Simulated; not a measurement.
# Cl2FHOTi: molecular dynamics, part 2 of 2

Purpose: to follow the molecule's vibrations and see whether its bonds hold. The start is relaxed first. Runs: 250 steps of 1 fs under a Langevin thermostat at 100 K; 250 steps of 0.5 fs under a Nosé-Hoover thermostat at 700 K.

RKS PBE0/def2-SVP.

### 7 Snapshots as a file

Extended XYZ, with forces in eV/Å:

```xyz
6
time_fs=31.0 T=62 dE=0.0243
Ti   -0.035   -0.134    0.003   -0.171    0.165   -0.369
O    -0.239   -0.334    1.709    0.627   -0.391   -0.661
H    -0.740   -0.052    2.458   -0.558    0.316    0.886
Cl    2.047    0.001   -0.617    0.166   -0.051    0.085
F    -0.789    1.351   -0.440   -0.052    0.016    0.023
Cl   -1.044   -1.731   -1.090   -0.012   -0.055    0.036
6
time_fs=62.0 T=71 dE=0.0212
Ti   -0.038   -0.150    0.030    0.191    0.151   -0.557
O    -0.233   -0.424    1.728    0.000   -0.037    0.186
H    -0.727   -0.154    2.512    0.072   -0.035   -0.070
Cl    2.070   -0.026   -0.617   -0.306   -0.093    0.233
F    -0.753    1.373   -0.344   -0.033   -0.068    0.059
Cl   -1.095   -1.676   -1.139    0.075    0.082    0.149
6
time_fs=94.0 T=71 dE=0.0127
Ti   -0.028   -0.155    0.019   -0.381    0.136    0.060
O    -0.172   -0.548    1.705   -0.254    0.237    0.594
H    -0.588   -0.199    2.516    0.281   -0.244   -0.511
Cl    2.047   -0.060   -0.569    0.407   -0.038   -0.093
F    -0.726    1.403   -0.233   -0.025   -0.001    0.022
Cl   -1.144   -1.607   -1.159   -0.027   -0.090   -0.072
6
time_fs=125.0 T=58 dE=0.0126
Ti   -0.048   -0.158    0.030    0.433   -0.364    0.155
O    -0.097   -0.635    1.705   -0.199    0.149    0.008
H    -0.338   -0.295    2.577    0.053   -0.075   -0.167
Cl    2.079   -0.098   -0.522   -0.249    0.009   -0.051
F    -0.719    1.413   -0.138   -0.105    0.211   -0.002
Cl   -1.185   -1.575   -1.193    0.067    0.070    0.057
6
time_fs=156.0 T=50 dE=0.0198
Ti   -0.035   -0.174    0.052   -0.272   -0.340   -0.018
O    -0.103   -0.684    1.702   -0.140   -0.157   -0.674
H    -0.049   -0.491    2.630    0.034    0.150    0.707
Cl    2.070   -0.147   -0.480    0.150    0.054   -0.159
F    -0.700    1.411   -0.066    0.028    0.108   -0.022
Cl   -1.210   -1.549   -1.211    0.200    0.184    0.166
6
time_fs=188.0 T=59 dE=0.0177
Ti   -0.047   -0.226    0.085    0.153    0.632    0.038
O    -0.183   -0.742    1.732   -0.127   -0.139   -0.283
H     0.215   -0.636    2.594    0.148    0.034    0.421
Cl    2.070   -0.185   -0.471   -0.124   -0.044    0.021
F    -0.641    1.404   -0.004    0.093   -0.283   -0.021
Cl   -1.215   -1.511   -1.207   -0.144   -0.201   -0.176
6
time_fs=219.0 T=52 dE=0.0251
Ti   -0.030   -0.243    0.139   -0.411   -0.122   -0.365
O    -0.228   -0.788    1.773    0.378   -0.054    0.427
H     0.187   -0.881    2.648   -0.248    0.037   -0.446
Cl    2.060   -0.226   -0.472    0.030   -0.070    0.076
F    -0.587    1.389    0.044   -0.015   -0.041    0.016
Cl   -1.237   -1.506   -1.223    0.266    0.250    0.291
6
time_fs=250.0 T=62 dE=0.0253
Ti   -0.047   -0.270    0.151    0.554    0.150    0.494
O    -0.169   -0.825    1.781   -0.082   -0.383    0.517
H    -0.188   -1.327    2.617    0.027    0.349   -0.631
Cl    2.049   -0.285   -0.458    0.032   -0.079   -0.027
F    -0.555    1.371    0.103   -0.210    0.271   -0.042
Cl   -1.222   -1.471   -1.194   -0.322   -0.308   -0.311
```

On run 1: Against a set 100 K the second half averages 53 K with a spread of 9 K; 3 meV/atom has gone into potential energy, and a thermostat that acts over some 1000 fs has not made it up in 250 fs. The bonding pattern survives the run.

### 8 Run 2

250 steps of 0.5 fs under a Nosé-Hoover thermostat at 700 K, starting from the last frame of an earlier run, with new velocities.

Input file input.yaml:

```yaml
crystal:
  periodic: [false, false, false]
  atoms:
    - { symbol: Ti, position_ang: [-0.046978, -0.270012, 0.151155] }
    - { symbol: O, position_ang: [-0.168812, -0.824983, 1.781331] }
    - { symbol: H, position_ang: [-0.187729, -1.326911, 2.616756] }
    - { symbol: Cl, position_ang: [2.048467, -0.284582, -0.458295] }
    - { symbol: F, position_ang: [-0.554929, 1.370611, 0.103146] }
    - { symbol: Cl, position_ang: [-1.222339, -1.471295, -1.193473] }
basis:
  gaussian: { orbitals: def2-SVP }
hamiltonian:
  xc: pbe0
md:
  timestep: 0.5
  n_steps: 250
  ensemble: nvt_nose_hoover
  temperature: 700.0
  initial_velocities: maxwell_boltzmann
  seed: 827518
```

Launch:

```console
dft run input.yaml --threads 4 --pin off --max-ram 5120MiB --backend cpu --events-out ev --progress --plain --runs-dir out
```

The program printed, shortened:

```text
Warning: RAYON_NUM_THREADS=4 ignored (pool sized by the plan → 4); use --threads N
[...]
Functional definition: PBE0
[...]
1076 factors; integrals over basis functions are off by at most 2.1e-4 eV
[...]
mean field -52914.86930359 eV, -1944.5855799203 hartree, gradient 1.2e-5 eV, S^2 0.000000; 0 other end points of the search recorded, 0 dependent functions left out
[...]
reference -52914.86938474 eV, -1944.5855829026 hartree; 37, 37 occupied and 63, 63 virtual orbitals, 1076 factors
md step     0: t =     0.00 fs  T =   700.0 K  F+E_penalty+E_count = -52914.86930359 eV  E_kin = 0.361928 eV  conserved = -52914.50737559 eV  (30 SCF iters)
[...]
md step    18: t =     9.00 fs  T =   294.7 K  F+E_penalty+E_count = -52914.65939358 eV  E_kin = 0.152357 eV  conserved = -52914.50727690 eV  (36 SCF iters)
[...]
md step    36: t =    18.00 fs  T =   376.5 K  F+E_penalty+E_count = -52914.70046299 eV  E_kin = 0.194655 eV  conserved = -52914.50743226 eV  (37 SCF iters)
[...]
md step    54: t =    27.00 fs  T =   492.3 K  F+E_penalty+E_count = -52914.75626510 eV  E_kin = 0.254557 eV  conserved = -52914.50739449 eV  (29 SCF iters)
[...]
md step    72: t =    36.00 fs  T =   492.1 K  F+E_penalty+E_count = -52914.75031366 eV  E_kin = 0.254450 eV  conserved = -52914.50734232 eV  (29 SCF iters)
md step    73: t =    36.50 fs  T =   486.4 K  F+E_penalty+E_count = -52914.74689104 eV  E_kin = 0.251465 eV  conserved = -52914.50726671 eV  (30 SCF iters)
md step    74: t =    37.00 fs  T =   481.3 K  F+E_penalty+E_count = -52914.74386784 eV  E_kin = 0.248855 eV  conserved = -52914.50721584 eV  (29 SCF iters)
```

### 9 The output, continued: dynamics from the last frame of an earlier run

Output, continued, shortened:

```text
md step    75: t =    37.50 fs  T =   478.4 K  F+E_penalty+E_count = -52914.74201950 eV  E_kin = 0.247363 eV  conserved = -52914.50722271 eV  (29 SCF iters)
[...]
md step    99: t =    49.50 fs  T =   134.9 K  F+E_penalty+E_count = -52914.55718344 eV  E_kin = 0.069773 eV  conserved = -52914.50714164 eV  (29 SCF iters)
[...]
md step   123: t =    61.50 fs  T =   436.0 K  F+E_penalty+E_count = -52914.70518249 eV  E_kin = 0.225422 eV  conserved = -52914.50736987 eV  (37 SCF iters)
[...]
md step   147: t =    73.50 fs  T =   563.1 K  F+E_penalty+E_count = -52914.74828982 eV  E_kin = 0.291136 eV  conserved = -52914.50739724 eV  (37 SCF iters)
[...]
md step   170: t =    85.00 fs  T =   384.5 K  F+E_penalty+E_count = -52914.63300442 eV  E_kin = 0.198785 eV  conserved = -52914.50727884 eV  (29 SCF iters)
md step   171: t =    85.50 fs  T =   375.3 K  F+E_penalty+E_count = -52914.62749186 eV  E_kin = 0.194022 eV  conserved = -52914.50735394 eV  (29 SCF iters)
```

### 10 More of the same log: dynamics from the last frame of an earlier run

Output, continued, shortened:

```text
md step   172: t =    86.00 fs  T =   363.7 K  F+E_penalty+E_count = -52914.62074298 eV  E_kin = 0.188047 eV  conserved = -52914.50738789 eV  (28 SCF iters)
[...]
md step   191: t =    95.50 fs  T =   394.2 K  F+E_penalty+E_count = -52914.62205905 eV  E_kin = 0.203819 eV  conserved = -52914.50721470 eV  (28 SCF iters)
[...]
md step   210: t =   105.00 fs  T =   698.6 K  F+E_penalty+E_count = -52914.75020303 eV  E_kin = 0.361226 eV  conserved = -52914.50715265 eV  (29 SCF iters)
[...]
md step   229: t =   114.50 fs  T =   612.1 K  F+E_penalty+E_count = -52914.67132216 eV  E_kin = 0.316483 eV  conserved = -52914.50724958 eV  (29 SCF iters)
[...]
md step   248: t =   124.00 fs  T =   473.5 K  F+E_penalty+E_count = -52914.57140482 eV  E_kin = 0.244801 eV  conserved = -52914.50733865 eV  (37 SCF iters)
md step   249: t =   124.50 fs  T =   459.4 K  F+E_penalty+E_count = -52914.56281131 eV  E_kin = 0.237552 eV  conserved = -52914.50727840 eV  (37 SCF iters)
[...]
md step   250: t =   125.00 fs  T =   442.8 K  F+E_penalty+E_count = -52914.55288702 eV  E_kin = 0.228971 eV  conserved = -52914.50718015 eV  (32 SCF iters)
Total energy: -52914.55296876 eV, -1944.5739548298 hartree
Atom 0 at    -0.064424    -0.201371     0.163097 Å, force     0.111649     0.712608    -2.233857 eV/Å
Atom 1 at    -0.135536    -0.766508     1.767943 Å, force     0.297034    -1.006397     1.012323 eV/Å
Atom 2 at     0.292089    -1.527234     2.213578 Å, force    -0.342991     0.509537    -0.195940 eV/Å
Atom 3 at     2.133260    -0.331302    -0.441673 Å, force    -1.384600     0.090889     0.380809 eV/Å
Atom 4 at    -0.598826     1.487851     0.233142 Å, force     0.382868    -1.485377    -0.199423 eV/Å
Atom 5 at    -1.288712    -1.600785    -1.278381 Å, force     0.936040     1.178741     1.236088 eV/Å
Dipole moment:     0.109897    -0.283195     0.537375 e Å
```

Wall time 9.8 min (4 threads of Intel Xeon Platinum 8259CL at 2.50GHz (Skylake/Cascade Lake), shared host); peak memory 0.28 GiB.

### 11 What the atoms did

One step in 13; energies are changes from step 0:

```tsv
time (fs)	T (K)	potential energy change (meV/atom)	conserved energy change (meV/atom)
0.0	700	0.0	0.00
6.5	412	24.9	0.02
13.0	249	39.0	0.01
19.5	409	25.5	0.02
26.0	489	19.0	0.00
32.5	486	20.0	0.03
39.0	474	21.8	-0.01
45.5	274	39.7	0.03
52.0	121	53.3	0.01
58.5	306	38.0	0.03
65.0	528	20.3	-0.01
71.5	557	20.0	0.03
78.0	531	24.5	0.00
84.5	393	38.5	0.03
91.0	285	49.4	0.03
97.5	484	34.2	0.01
104.0	694	19.6	0.02
110.5	669	25.8	0.02
117.0	574	37.7	0.04
123.5	483	48.6	0.01
125.0	443	52.7	0.03
```

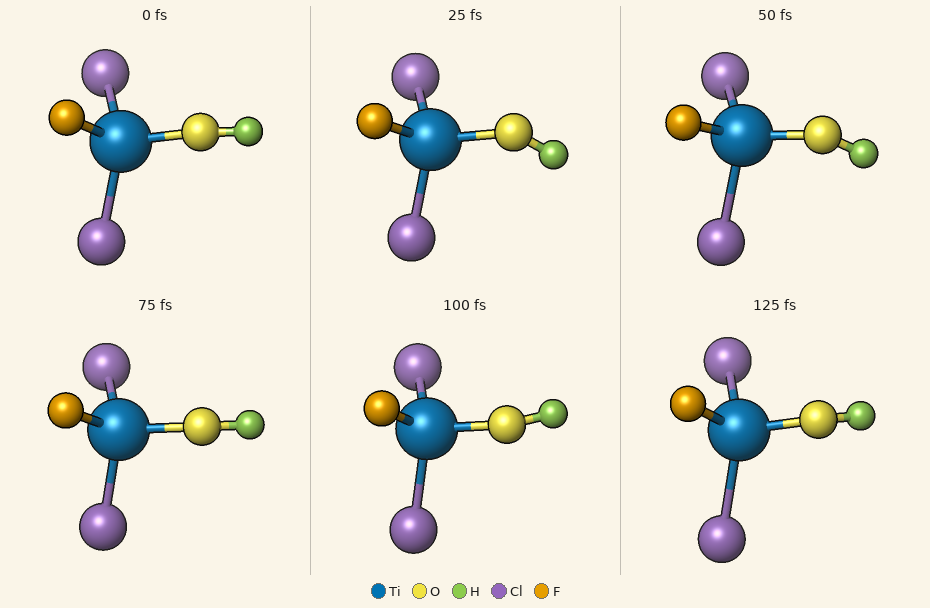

Six frames of the run, seen from a chosen angle. Sticks join atoms within a bonding distance in each frame.

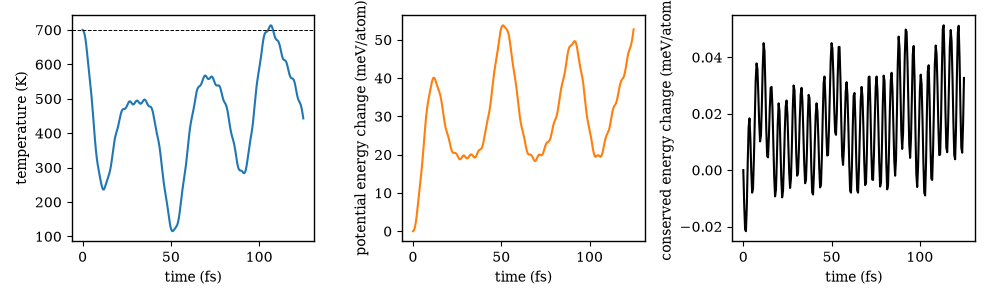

Time series of the run, each on its own scale. The dashed line is the set temperature.

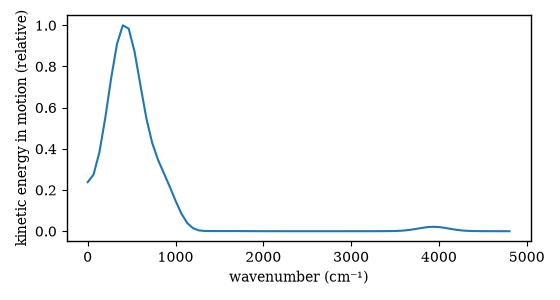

Power spectrum of the mass-weighted velocities; a run of 125 fs resolves no finer than about 530 cm⁻¹.

Maxima of the velocity power spectrum (cm⁻¹, relative height; resolution about 530 cm⁻¹): 400 (100).

### 12 Snapshots as a file

Positions (Å) and forces (eV/Å):

```xyz
6
time_fs=15.5 T=291 dE=0.2127
Ti   -0.045   -0.276    0.148    1.136    1.404    0.684
O    -0.175   -0.807    1.765   -0.249   -1.311    1.689
H    -0.248   -1.632    2.284    0.072    0.680   -0.336
Cl    1.999   -0.310   -0.470    1.024   -0.089   -0.281
F    -0.587    1.337    0.079   -0.395    1.003   -0.026
Cl   -1.153   -1.419   -1.147   -1.588   -1.687   -1.730
6
time_fs=31.0 T=494 dE=0.1143
Ti   -0.006   -0.227    0.179   -1.530    0.196    1.442
O    -0.202   -0.863    1.874    0.192    0.327   -1.650
H    -0.266   -1.809    2.079    0.039    0.232    0.050
Cl    2.009   -0.342   -0.499    0.826    0.011   -0.148
F    -0.654    1.396    0.054    0.451   -0.706    0.190
Cl   -1.167   -1.455   -1.192    0.022   -0.059    0.116
6
time_fs=47.0 T=221 dE=0.2665
Ti   -0.020   -0.166    0.262    0.113   -1.241   -3.154
O    -0.210   -0.877    1.808   -0.135    0.170    0.731
H    -0.217   -1.796    2.075    0.013   -0.443    0.287
Cl    2.067   -0.373   -0.535   -0.741    0.225    0.547
F    -0.684    1.402    0.053   -0.005    0.376    0.366
Cl   -1.188   -1.504   -1.236    0.755    0.911    1.222
6
time_fs=62.5 T=460 dE=0.1531
Ti   -0.039   -0.163    0.224    0.265   -1.423   -0.958
O    -0.228   -0.905    1.800    0.023    1.265   -0.976
H    -0.131   -1.686    2.332    0.089   -0.647    0.376
Cl    2.084   -0.390   -0.538   -1.046    0.314    0.566
F    -0.704    1.433    0.094    0.219   -0.221    0.238
Cl   -1.163   -1.497   -1.207    0.451    0.712    0.753
6
time_fs=78.0 T=531 dE=0.1470
Ti   -0.043   -0.214    0.134    0.453    1.665    2.196
O    -0.237   -0.873    1.751    0.135    0.562   -0.830
H    -0.021   -1.501    2.442    0.062   -0.180    0.074
Cl    2.039   -0.388   -0.507   -0.002    0.153    0.071
F    -0.699    1.436    0.164    0.515   -1.063   -0.175
Cl   -1.115   -1.452   -1.136   -1.163   -1.136   -1.335
6
time_fs=94.0 T=346 dE=0.2692
Ti   -0.026   -0.204    0.113    0.192   -0.198   -0.334
O    -0.223   -0.801    1.668    0.079   -0.966    2.276
H     0.107   -1.360    2.381   -0.103    0.026   -0.082
Cl    1.995   -0.375   -0.468    1.602    0.054   -0.397
F    -0.645    1.354    0.222   -0.677    2.095   -0.225
Cl   -1.134   -1.471   -1.138   -1.093   -1.012   -1.239
6
time_fs=109.5 T=673 dE=0.1492
Ti   -0.009   -0.189    0.110   -1.912   -0.628    1.694
O    -0.198   -0.804    1.780    0.631   -0.032   -0.893
H     0.209   -1.430    2.417   -0.340    0.533   -0.700
Cl    2.043   -0.357   -0.450    0.664    0.093   -0.201
F    -0.638    1.442    0.250    0.415   -0.705   -0.424
Cl   -1.222   -1.553   -1.219    0.541    0.739    0.524
6
time_fs=125.0 T=443 dE=0.3164
Ti   -0.064   -0.201    0.163    0.112    0.713   -2.234
O    -0.136   -0.766    1.768    0.297   -1.006    1.012
H     0.292   -1.527    2.214   -0.343    0.509   -0.196
Cl    2.133   -0.331   -0.442   -1.385    0.091    0.381
F    -0.599    1.488    0.233    0.383   -1.485   -0.199
Cl   -1.289   -1.601   -1.278    0.936    1.179    1.236
```

Reading of run 2. Against a set 700 K the second half averages 521 K with a spread of 117 K; 32 meV/atom has gone into potential energy, and a thermostat that acts over some 100 fs has not made it up in 125 fs. The conserved energy strays from its start by at most 0.05 meV/atom, 0.1 % of the mean kinetic energy, which is good for a step of 0.5 fs. No bond forms or breaks.

### 13 Results

The summary covers parts 1 to 2.

```
                                     quantity                                    value
                      relaxation of the start                 17 moves, 1.178 eV lower
                                run 1: length                        250 steps of 1 fs
      run 1: temperature, first and last step                              83 and 62 K
              run 1: temperature, second half               mean 53 K, from 34 to 72 K
         run 1: potential energy, second half   +3 meV/atom from this run's first step
                run 1: bonds formed or broken                                        0
                                run 2: length                      250 steps of 0.5 fs
      run 2: temperature, first and last step                            700 and 443 K
              run 2: temperature, second half            mean 521 K, from 284 to 713 K
         run 2: potential energy, second half  +32 meV/atom from this run's first step
run 2: largest change of the conserved energy                            0.05 meV/atom
                run 2: bonds formed or broken                                        0
```

**Reading.** Mean temperatures of the second halves: 53 K, 521 K. No bond formed or broke in any run. 125 fs on 6 atoms is far too short and small for converged averages. The nuclei move classically, without zero-point motion, which matters most for hydrogen.
